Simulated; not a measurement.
# A thicker film of LiF (001) from five thinner ones

In a field along its normal an insulating film takes a dipole p. Written as a length, p/(ε₀AE), it should grow by 1 − 1/ε for each ångström added.

How it was computed: unnamed code, plane waves with PAW datasets (the program's set soft_2), PBEsol; rocksalt films relaxed at a bulk in-plane lattice constant near the measured one, then held in weak fields of both signs with a dipole correction (A is the cell's area, E the outer field).

| run | distance between the outer atoms (Å) | p/(ε₀AE) (Å) |
| --- | --- | --- |
| 3 units | 4.027 | 3.461 |
| 4 units | 6.025 | 4.496 |
| 5 units | 8.020 | 5.533 |
| 6 units | 10.016 | 6.570 |
| 8 units | 14.007 | 8.645 |
| 10 units | 18.000 | ? |

**Question.** What value belongs in the row marked “?”, and how far can the other rows tell?

A least-squares line through the 5 rows shown has slope 0.5195 and intercept 1.3673; no row lies more than 0.002 Å off it. That slope means ε = 1/(1 − 0.5195) = 2.08. At 18.000 it gives 0.5195 × 18.000 + 1.3673 = 10.718 Å, beyond the rows fitted. Rounding and scatter of the rows alone allow about ±0.003 Å there.

The run itself gives 10.720 Å: a miss of +0.002 Å, or 0.0 % of the value. The length is met to within 1 %, though ε is more sensitive than the length: the two thickest films give ε = 2.08.

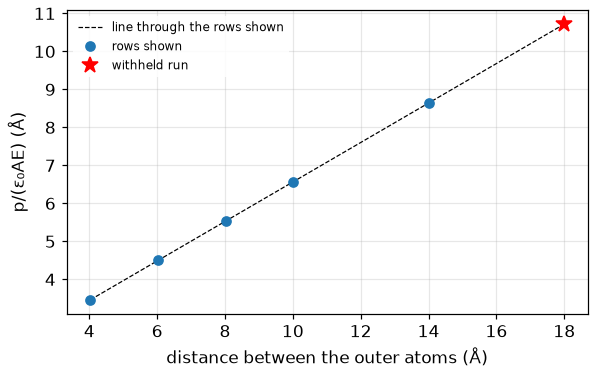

The fit and the withheld run.

**Limits.** This is the electronic response alone. A unit is one step of the cut along the normal (a plane, a pair of planes or a cell), and the layers relax along it, away from their bulk spacing where the functional's lattice constant differs from the one held.

Wall times in the study that this comes from, which may hold more runs than are used here (PBEsol, LiF, k-mesh 10×10×1, cutoff 420 eV), all on 4 threads of Arm Neoverse N1, shared host:

| run | atoms | runs | wall time |
| --- | --- | --- | --- |
| relaxation of atoms | 6 | 3 | 13 to 15 s each |
| SCF | 6 | 3 | 4.8 to 5.5 s each |
| relaxation of atoms | 8 | 1 | 21 s |
| SCF | 8 | 3 | 7.1 to 7.6 s each |
| relaxation of atoms | 10 | 3 | 20 to 25 s each |
| SCF | 10 | 3 | 8.4 to 9.4 s each |
| relaxation of atoms | 12 | 1 | 33 s |
| SCF | 12 | 3 | 11 to 13 s each |
| relaxation of atoms | 16 | 3 | 45 to 56 s each |
| SCF | 16 | 3 | 19 to 21 s each |
| relaxation of atoms | 20 | 1 | 88 s |
| SCF and DOS | 20 | 1 | 31 s |
| SCF | 20 | 2 | 34 s each |
